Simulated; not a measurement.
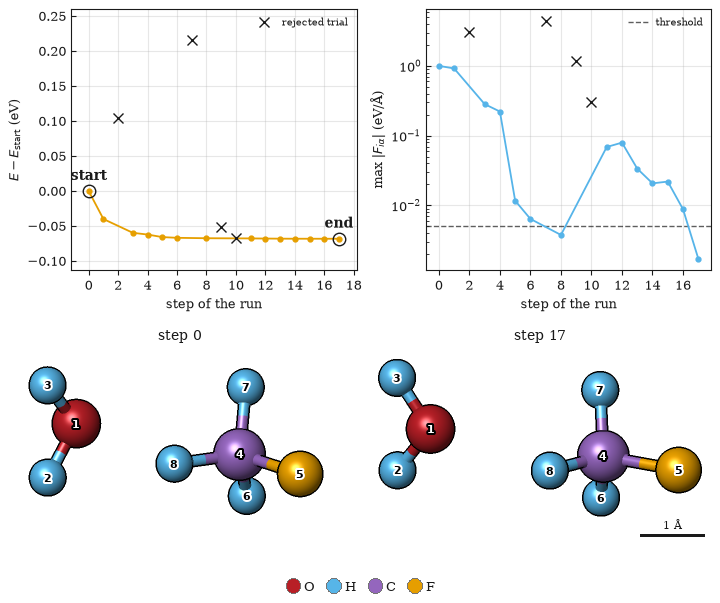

First and last geometry of a relaxation of CH5FO, with the history of the run. The picture is a ball-and-stick view, seen at a tilt.

Computed with RKS PBE0-D4/def2-TZVP. Set-up: force threshold 0.005 eV/Å; at most 200 steps.

### Read the history and describe the run.

It converged. H8 moves most after the best rigid fit: 0.43 Å. By element the largest moves are H 0.43 Å, F 0.35 Å, O 0.30 Å, C 0.11 Å. Some distances before and after: C4–H6 1.112 → 1.091 Å, O1–H2 0.975 → 0.960 Å, O1–H3 0.975 → 0.960 Å. Bond angles that change, for instance: H2–O1–H3 102.4° → 105.2°. The energy falls by 0.068 eV in 13 accepted moves (17 points after the start). Largest force component: 1 eV/Å at the start, 0.0017 eV/Å at the end. The line search rejected the trial steps at points 2, 7, 9, 10 of the run, counted from 0. The forces were under the threshold at step 8 (counted from 0), but the run went on from there.

Limits of the set-up: the start holds two separate molecules, 2.6 Å apart at their closest, whose relative position is a soft coordinate.

The PBE0-D4/def2-TZVP relaxation behind this (8 atoms in its input) took 29 s of wall time on 2 threads (processor not recorded). The program was a development build.
